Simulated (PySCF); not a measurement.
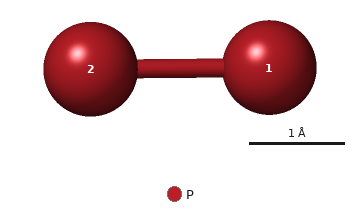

Figure 1. The structure as given in the input (ball-and-stick view, seen at a tilt; atoms are numbered from 1 in the order of the input). Bond lengths as drawn: P–P 1.89 Å.

Core-level calculation, with input and output: P2

P2, SMILES P#P, computed with delta-SCF UKS PBE, pcX-2 on the ionised atom, pcseg-1 elsewhere, spin-free X2C (PySCF 2.14.0).

Figures and captions count atoms from 1; the log counts them from 0 in places.

### Input file
```
{"job": {"kind": "xps", "xc": "PBE"}, "charge": 0, "multiplicity": 1}
P     -0.862724    -0.369078     0.087601
P      0.880201     0.340257    -0.099731
```

The first line tells a small driver script what to run in PySCF; the rest is the geometry in Å.

Launched with:
```bash
OMP_NUM_THREADS=1 python <driver script> task.json out
```

### What the program printed
```
ground state, core basis on atom 0 (P), 78 functions
  cycle   1  E = -683.93798623  |g| = 2.18e-01
  cycle   2  E = -683.93619746  |g| = 2.15e-01
  cycle   3  E = -683.95108315  |g| = 2.95e-02
  cycle   4  E = -683.95043691  |g| = 4.67e-02
  cycle   5  E = -683.95120849  |g| = 1.19e-02
  cycle   6  E = -683.95126607  |g| = 5.07e-04
  cycle   7  E = -683.95126619  |g| = 2.98e-05
  E(ground) = -683.95098273 Eh
hole in P 1s of atom 0
  cycle   1  E = -603.90013058  |g| = 4.79e+00
  cycle   2  E = -603.25033557  |g| = 2.55e+00
  cycle   3  E = -601.87641678  |g| = 1.77e+00
  cycle   4  E = -604.58439216  |g| = 7.01e-01
  cycle   5  E = -604.86853324  |g| = 5.04e-01
  cycle   6  E = -605.01269334  |g| = 2.39e-01
  cycle   7  E = -605.03423257  |g| = 1.66e-01
  cycle   8  E = -605.05218063  |g| = 4.12e-02
  cycle   9  E = -605.05329642  |g| = 5.00e-03
  cycle  10  E = -605.05331556  |g| = 3.56e-04
  E(ion) = -605.05297348 Eh   <S^2> = 0.7571   hole on atom = 1.000   binding energy = 2146.924 eV
hole in P 2p of atom 0
  cycle   1  E = -678.55026725  |g| = 1.38e+00
  cycle   2  E = -677.72109487  |g| = 1.56e+00
  cycle   3  E = -677.75855173  |g| = 1.14e+00
  cycle   4  E = -678.93038872  |g| = 7.62e-02
  cycle   5  E = -678.93110597  |g| = 6.81e-02
  cycle   6  E = -678.93342882  |g| = 1.09e-02
  cycle   7  E = -678.93350043  |g| = 5.51e-03
  cycle   8  E = -678.93351869  |g| = 1.71e-03
  cycle   9  E = -678.93352253  |g| = 3.50e-04
  E(ion) = -678.93328214 Eh   <S^2> = 0.7530   hole on atom = 1.002   binding energy = 136.539 eV
  2p3/2 = 136.331 eV   2p1/2 = 137.226 eV
```

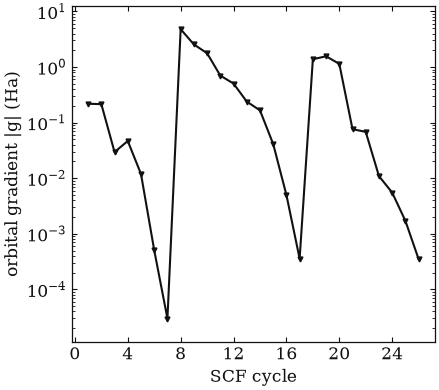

Figure 2. Convergence of the self-consistent field: orbital gradient |g| against the SCF cycle. All cycles printed in the log are drawn one after another.

### Summary

- outcome: converged
- hardware: 1 CPU thread, shared host
- wall time: 1.7 s
- peak memory: 0.28 GiB

Hardware: one thread of Arm Neoverse N1. The machine was shared with other jobs.
